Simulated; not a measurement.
Single-point calculation, with input and output: Y32BeN32 (part 1 of 2)

System: Y32BeN32 (defect cell, 65 atoms in the cell).
Method: DFT, HSE06, PAW, plane waves (unnamed code).

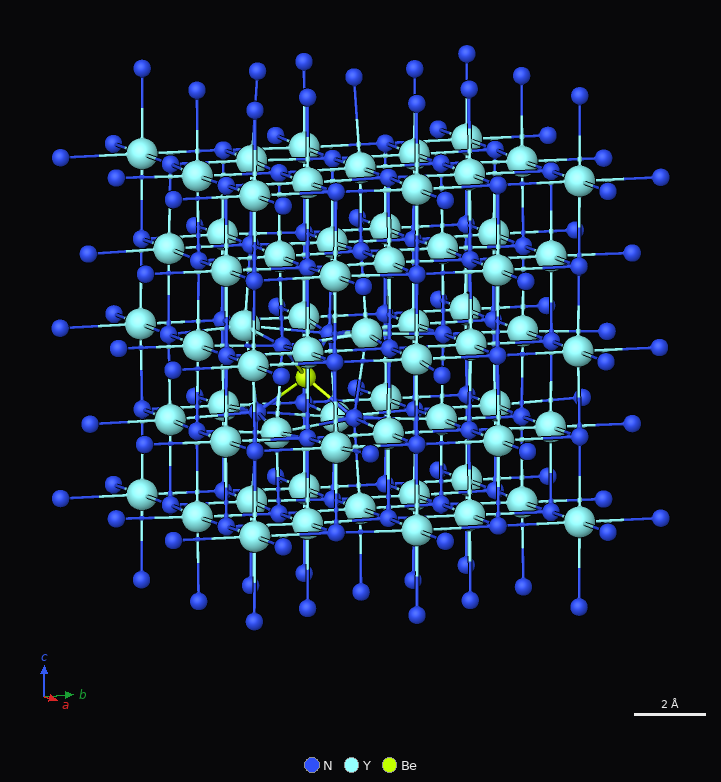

Figure 1. The input geometry (ball-and-stick view of the cell of the calculation, seen slightly off an axis; bonded neighbours outside the cell are drawn too).

### Results in brief

```json
{"quantity": "outcome", "value": "converged"}
{"quantity": "electrons treated", "value": "514"}
{"quantity": "free energy", "value": "−135723.7603 eV"}
{"quantity": "Fermi energy", "value": "13.530 eV"}
{"quantity": "largest force (length of the vector)", "value": "0.091 eV/Å"}
{"quantity": "hardware", "value": "8 threads of Arm Neoverse-V2, 16 GiB of memory available, shared host"}
{"quantity": "wall time", "value": "7.2 min (CPU time 56 min)"}
{"quantity": "peak memory", "value": "5.5 GiB"}
```

The program warns: the gap may close elsewhere in the zone. The k-point mesh is coarse for a cell of this size, so the results may not be converged.

### Input file
```yaml
crystal:
  lattice:
    - [9.712896, 0.000000, 0.000000]
    - [0.000000, 9.712896, 0.000000]
    - [0.000000, 0.000000, 9.712896]
  atoms:
    - { symbol: N, position: [0.250826, 0.001684, 0.000881] }
    - { symbol: N, position: [0.248509, 0.996559, 0.500961] }
    - { symbol: N, position: [0.248588, 0.501725, 0.995684] }
    - { symbol: N, position: [0.264505, 0.485885, 0.484947] }
    - { symbol: N, position: [0.750427, 0.000161, 0.999261] }
    - { symbol: N, position: [0.748079, 0.002514, 0.499397] }
    - { symbol: N, position: [0.748190, 0.500285, 0.001509] }
    - { symbol: N, position: [0.754645, 0.501976, 0.500996] }
    - { symbol: N, position: [0.001253, 0.251248, 0.000928] }
    - { symbol: N, position: [0.996021, 0.248980, 0.500982] }
    - { symbol: N, position: [0.999682, 0.750741, 0.999337] }
    - { symbol: N, position: [0.001944, 0.748528, 0.499466] }
    - { symbol: N, position: [0.501244, 0.248965, 0.995631] }
    - { symbol: N, position: [0.485133, 0.265045, 0.484809] }
    - { symbol: N, position: [0.499804, 0.748537, 0.001556] }
    - { symbol: N, position: [0.501403, 0.755013, 0.501018] }
    - { symbol: N, position: [0.001031, 0.001508, 0.250851] }
    - { symbol: N, position: [0.999464, 0.000028, 0.750444] }
    - { symbol: N, position: [0.995912, 0.501597, 0.248653] }
    - { symbol: N, position: [0.001681, 0.500177, 0.748266] }
    - { symbol: N, position: [0.501107, 0.996386, 0.248573] }
    - { symbol: N, position: [0.499595, 0.002311, 0.748161] }
    - { symbol: N, position: [0.485198, 0.485626, 0.264547] }
    - { symbol: N, position: [0.501206, 0.501876, 0.754654] }
    - { symbol: N, position: [0.264680, 0.265255, 0.264057] }
    - { symbol: N, position: [0.248597, 0.249354, 0.753634] }
    - { symbol: N, position: [0.248658, 0.754787, 0.248044] }
    - { symbol: N, position: [0.250462, 0.748948, 0.747694] }
    - { symbol: N, position: [0.754214, 0.249301, 0.248006] }
    - { symbol: N, position: [0.748237, 0.251221, 0.747626] }
    - { symbol: N, position: [0.748363, 0.748978, 0.249936] }
    - { symbol: N, position: [0.750567, 0.751302, 0.749993] }
    - { symbol: Y, position: [0.000761, 0.001262, 0.000492] }
    - { symbol: Y, position: [0.997243, 0.997716, 0.501033] }
    - { symbol: Y, position: [0.997271, 0.501930, 0.996896] }
    - { symbol: Y, position: [0.000058, 0.499904, 0.499004] }
    - { symbol: Y, position: [0.501384, 0.997736, 0.996887] }
    - { symbol: Y, position: [0.499381, 0.000493, 0.499071] }
    - { symbol: Y, position: [0.499370, 0.499956, 0.999642] }
    - { symbol: Y, position: [0.514203, 0.514683, 0.513917] }
    - { symbol: Y, position: [0.251317, 0.251886, 0.000689] }
    - { symbol: Y, position: [0.235471, 0.235895, 0.514788] }
    - { symbol: Y, position: [0.249322, 0.753728, 0.997044] }
    - { symbol: Y, position: [0.251290, 0.750412, 0.499049] }
    - { symbol: Y, position: [0.753296, 0.249842, 0.997057] }
    - { symbol: Y, position: [0.750030, 0.251764, 0.499069] }
    - { symbol: Y, position: [0.749875, 0.750315, 0.000264] }
    - { symbol: Y, position: [0.752734, 0.753174, 0.501156] }
    - { symbol: Y, position: [0.251359, 0.001301, 0.251110] }
    - { symbol: Y, position: [0.249322, 0.997679, 0.753027] }
    - { symbol: Y, position: [0.235483, 0.515631, 0.235209] }
    - { symbol: Y, position: [0.251281, 0.499611, 0.749661] }
    - { symbol: Y, position: [0.753307, 0.997690, 0.249023] }
    - { symbol: Y, position: [0.749928, 0.000918, 0.749653] }
    - { symbol: Y, position: [0.749967, 0.499722, 0.250962] }
    - { symbol: Y, position: [0.752732, 0.501844, 0.752423] }
    - { symbol: Y, position: [0.000881, 0.251892, 0.251090] }
    - { symbol: Y, position: [0.997262, 0.249854, 0.753022] }
    - { symbol: Y, position: [0.997250, 0.753771, 0.249055] }
    - { symbol: Y, position: [0.000514, 0.750324, 0.749604] }
    - { symbol: Y, position: [0.515128, 0.235953, 0.235172] }
    - { symbol: Y, position: [0.499179, 0.251735, 0.749745] }
    - { symbol: Y, position: [0.499243, 0.750471, 0.250976] }
    - { symbol: Y, position: [0.501362, 0.753186, 0.752437] }
    - { symbol: Be, position: [0.374974, 0.375395, 0.374563] }
  symmetry: { detect: false }
kpoints:
  mp_grid: { grid: [1, 1, 1], shift: [0.25, 0.25, 0.25] }
hamiltonian:
  xc: hse06
scf:
  occupations: { method: fermi_dirac, width: 0.01 }
output:
  forces: true
  eigenvalues: true
  populations: true
  eigenstates: { kpoints: [[0.25, 0.25, 0.25]], e_range: [-6.0, 6.0], localisation: true }
```

Launched with:
```bash
dft run in.yaml --threads 8 --pin off --max-ram 15200MiB --runs-dir r --events-out ev --progress --plain
```

### The program's output
```
Pseudopotentials: kind: paw
Functional definition: HSE06
  parameter a = 0.25
  parameter omega = 0.11/bohr
  exchange = pbe_x - a*pbe_x_sr(omega) + a*exact_x_sr(omega)
  correlation = pbe_c
Crystal: 65 atoms, lattice volume = 916.318 Å³
Basis set: ecut = 420 eV, 17845 PW (Γ), exchange–correlation on 144×144×144 points (8 copies of the dense FFT grid, shifted against one another)
Bands: 322, of which v1, the nominal top of the filled ones, is band 257 counted from 1 (256 counted from 0)
Symmetry: 1 space group operations
k-points: 1
Non-local potential: N, projectors of the file, l = 0: 2, l = 1: 2, l = 2: 1
Non-local potential: Y, projectors of the file, l = 0: 3, l = 1: 2, l = 2: 2, l = 3: 1
Non-local potential: Be, projectors of the file, l = 0: 2, l = 1: 2, l = 2: 1
PAW form: soft (Blöchl's): semilocal exchange-correlation on the pseudo side does not see the compensation charge
PAW frozen core: N, regenerated for the run's functional, and the local potential with it (the file was generated under x = pbe(κ = 0.804, μ = 0.2195149727645171), c = pbe(β = 0.06672455060314922))
PAW frozen core: Y, regenerated for the run's functional, and the local potential with it (the file was generated under x = pbe(κ = 0.804, μ = 0.2195149727645171), c = pbe(β = 0.06672455060314922))
PAW frozen core: Be, regenerated for the run's functional, and the local potential with it (the file was generated under x = pbe(κ = 0.804, μ = 0.2195149727645171), c = pbe(β = 0.06672455060314922))
PAW one-centre angular grid: N, 110 points (default); XC on 64 Gauss nodes
PAW one-centre angular grid: Y, 590 points (default); XC on 64 Gauss nodes
PAW one-centre angular grid: Be, 110 points (default); XC on 64 Gauss nodes
Initial density: superposition of atomic densities (neutral atoms: chi_scale 0, normalization atom), corrected by the library's trained network
Initial wavefunctions: pseudopotential atomic-orbital guess
Functional: x = pbe(κ = 0.804, μ = 0.2195149727645171), c = pbe(β = 0.06672455060314922), warm-up for x = pbe(κ = 0.804, μ = 0.2195149727645171) + 0.25 (exact − pbe) at short range (hse, ω = 0.20786987370883472 Å⁻¹), c = pbe(β = 0.06672455060314922); HSE06 as pw.x's `hse` composes it (authors' and Libxc's form: `xc: wpbeh`)
SCF iter   1: F=—  HF=-135644.060914 eV  |F-HF|=—  |Δ(HF+E_count)|=         —  Δρ=3.66e-3  dr2=1.83e-1  ethr=1.77e-3  ⟨swp⟩=6.0  Hψ=1343  notcnv=0
preconditioner: auto → none  [insulator: Δε(μ)=0.141 eV  Ē_g=15.623 eV  σ=0.010 eV  W_gap=1.00  n_scr=250 (ndim 8)  ℏωp=26.0 eV  f_vac=0.000  D(μ)=0.48/eV (n_scr^D=0)]
iter 2 solved again at ethr=3.14e-6 eV; its pass at ethr=3.55e-5 eV (dr2=1.61e-2 eV) is discarded
SCF iter   2: F=—  HF=-135644.030987 eV  |F-HF|=—  |Δ(HF+E_count)|=   2.99e-2  Δρ=1.37e-3  dr2=1.63e-2  ethr=3.14e-6  ⟨swp⟩=6.0  Hψ=1670  notcnv=0  defer=23
SCF iter   3: F=—  HF=-135644.029411 eV  |F-HF|=—  |Δ(HF+E_count)|=   1.58e-3  Δρ=5.42e-4  dr2=4.85e-3  ethr=3.14e-6  ⟨swp⟩=9.0  Hψ=899  notcnv=0  defer=2
SCF iter   4: F=—  HF=-135644.028873 eV  |F-HF|=—  |Δ(HF+E_count)|=   5.38e-4  Δρ=1.99e-4  dr2=3.38e-4  ethr=9.43e-7  ⟨swp⟩=6.0  Hψ=811  notcnv=0  defer=3
SCF iter   5: F=—  HF=-135644.028915 eV  |F-HF|=—  |Δ(HF+E_count)|=   4.14e-5  Δρ=5.31e-5  dr2=2.58e-5  ethr=6.57e-8  ⟨swp⟩=4.0  Hψ=701  notcnv=0  defer=2
SCF iter   6: F=—  HF=-135644.028918 eV  |F-HF|=—  |Δ(HF+E_count)|=   2.95e-6  Δρ=1.51e-5  dr2=2.70e-6  ethr=5.02e-9  ⟨swp⟩=5.0  Hψ=689  notcnv=0  defer=2
SCF iter   7: F=-135644.028918 eV  HF=-135644.028918 eV  |F-HF|=8.20e-8  |Δ(HF+E_count)|=   1.01e-7  Δρ=5.12e-6  dr2=2.15e-7  ethr=5.25e-10  ⟨swp⟩=6.0  Hψ=699  notcnv=0  defer=2
SCF 1 stopped early in 7 iterations: F = -135644.028918 eV  dr2 = 2.15e-7
  greatest PAW one-centre occupation: 0.993 electrons in one spin orbital (limit 2), on the Y atom at site 60 (counted from 0), in its partial waves of l = 0
Initial density: handed on by an earlier stage of this run
Initial wavefunctions: those handed on with the density
Functional: x = pbe(κ = 0.804, μ = 0.2195149727645171) + 0.25 (exact − pbe) at short range (hse, ω = 0.20786987370883472 Å⁻¹), c = pbe(β = 0.06672455060314922); HSE06 as pw.x's `hse` composes it (authors' and Libxc's form: `xc: wpbeh`)
Exchange kernel: α = 0.2500, screened, ω = 0.2079 Å⁻¹, Wigner–Seitz truncation, v(0) = 891.2438 eV·Å³, q-mesh 1×1×1, nearest image of the exchange supercell L = 9.71 Å, pair-density grid 48×48×48, without the augmentation charges, whose exchange is taken in its separable form (sized by the pseudopotential files, 72×72×72 at the most)
Frozen-core exchange: fock
SCF iter   1: F=—  HF=-135723.840904 eV  |F-HF|=—  |Δ(HF+E_count)|=         —  Δρ=8.39e-3  dr2=1.03e0  ethr=4.19e-10  ⟨swp⟩=19.0  Hψ=2796  notcnv=0
preconditioner: auto → none  [insulator: Δε(μ)=0.333 eV  Ē_g=17.716 eV  σ=0.010 eV  W_gap=1.00  n_scr=250 (ndim 8)  ℏωp=26.0 eV  f_vac=0.000  D(μ)=0.00/eV (n_scr^D=0)]
SCF iter   2: F=—  HF=-135723.600775 eV  |F-HF|=—  |Δ(HF+E_count)|=   2.40e-1  Δρ=7.26e-3  dr2=4.23e-1  ethr=4.19e-10  ⟨swp⟩=9.0  Hψ=2229  notcnv=0
SCF iter   3: F=—  HF=-135723.516603 eV  |F-HF|=—  |Δ(HF+E_count)|=   8.42e-2  Δρ=2.14e-3  dr2=6.87e-2  ethr=4.19e-10  ⟨swp⟩=9.0  Hψ=1920  notcnv=0
SCF iter   4: F=—  HF=-135723.771099 eV  |F-HF|=—  |Δ(HF+E_count)|=   2.54e-1  Δρ=1.78e-3  dr2=5.27e-2  ethr=4.19e-10  ⟨swp⟩=8.0  Hψ=1871  notcnv=0
SCF iter   5: F=—  HF=-135723.761395 eV  |F-HF|=—  |Δ(HF+E_count)|=   9.70e-3  Δρ=7.41e-4  dr2=2.44e-2  ethr=4.19e-10  ⟨swp⟩=7.0  Hψ=1773  notcnv=0
SCF iter   6: F=—  HF=-135723.756781 eV  |F-HF|=—  |Δ(HF+E_count)|=   4.61e-3  Δρ=2.38e-4  dr2=6.45e-4  ethr=4.19e-10  ⟨swp⟩=7.0  Hψ=1645  notcnv=0
SCF iter   7: F=—  HF=-135723.760652 eV  |F-HF|=—  |Δ(HF+E_count)|=   3.87e-3  Δρ=1.53e-4  dr2=2.28e-4  ethr=4.19e-10  ⟨swp⟩=6.0  Hψ=1472  notcnv=0
SCF iter   8: F=-135723.760546 eV  HF=-135723.760619 eV  |F-HF|=7.33e-5  |Δ(HF+E_count)|=   3.35e-5  Δρ=4.51e-5  dr2=9.10e-5  ethr=4.19e-10  ⟨swp⟩=5.0  Hψ=1288  notcnv=0
SCF 2 stopped early in 8 iterations: F = -135723.760546 eV  dr2 = 9.10e-5
  Residual-converged pass: ⟨swp⟩=3.0  Hψ=580  notcnv=0  max |occ|·‖R‖ = 5.6e-6 eV (tolerance 6.7e-6 eV)  dr2=9.10e-5  dr2_onsite=1.10e-6  max |Δocc| = 1.7e-14
  greatest PAW one-centre occupation: 0.995 electrons in one spin orbital (limit 2), on the Y atom at site 60 (counted from 0), in its partial waves of l = 0
hybrid outer 1: dexx = +2.901e-1 eV, tail = 2.81e-4 eV
SCF iter   1: F=—  HF=-135723.760299 eV  |F-HF|=—  |Δ(HF+E_count)|=         —  Δρ=4.50e-5  dr2=1.51e-5  ethr=2.73e-7  ⟨swp⟩=8.0  Hψ=771  notcnv=0
preconditioner: auto → none  [insulator: Δε(μ)=0.344 eV  Ē_g=17.727 eV  σ=0.010 eV  W_gap=1.00  n_scr=250 (ndim 8)  ℏωp=26.0 eV  f_vac=0.000  D(μ)=0.00/eV (n_scr^D=0)]
SCF iter   2: F=—  HF=-135723.760300 eV  |F-HF|=—  |Δ(HF+E_count)|=   4.78e-7  Δρ=2.14e-5  dr2=2.94e-6  ethr=2.57e-9  ⟨swp⟩=4.0  Hψ=764  notcnv=0
SCF iter   3: F=—  HF=-135723.760306 eV  |F-HF|=—  |Δ(HF+E_count)|=   6.44e-6  Δρ=7.65e-6  dr2=3.99e-6  ethr=3.96e-10  ⟨swp⟩=6.0  Hψ=849  notcnv=0  defer=6
SCF iter   4: F=—  HF=-135723.760306 eV  |F-HF|=—  |Δ(HF+E_count)|=   1.27e-7  Δρ=8.95e-6  dr2=3.18e-6  ethr=3.96e-10  ⟨swp⟩=4.0  Hψ=785  notcnv=0
SCF iter   5: F=—  HF=-135723.760305 eV  |F-HF|=—  |Δ(HF+E_count)|=   6.29e-7  Δρ=2.45e-6  dr2=1.56e-7  ethr=3.96e-10  ⟨swp⟩=3.0  Hψ=669  notcnv=0
SCF iter   6: F=—  HF=-135723.760306 eV  |F-HF|=—  |Δ(HF+E_count)|=   1.55e-7  Δρ=1.45e-6  dr2=2.98e-8  ethr=2.42e-11  ⟨swp⟩=10.0  Hψ=927  notcnv=0  defer=2
SCF iter   7: F=-135723.760306 eV  HF=-135723.760306 eV  |F-HF|=9.90e-10  |Δ(HF+E_count)|=   3.52e-9  Δρ=5.12e-7  dr2=1.42e-8  ethr=3.26e-12  ⟨swp⟩=3.0  Hψ=665  notcnv=0
SCF 3 converged in 7 iterations: F = -135723.760306 eV  dr2 = 1.42e-8
  Residual-converged pass: ⟨swp⟩=2.0  Hψ=547  notcnv=0  max |occ|·‖R‖ = 1.8e-6 eV (tolerance 2.5e-6 eV)  dr2=1.41e-8  dr2_onsite=1.32e-10  max |Δocc| = 4.4e-16
```
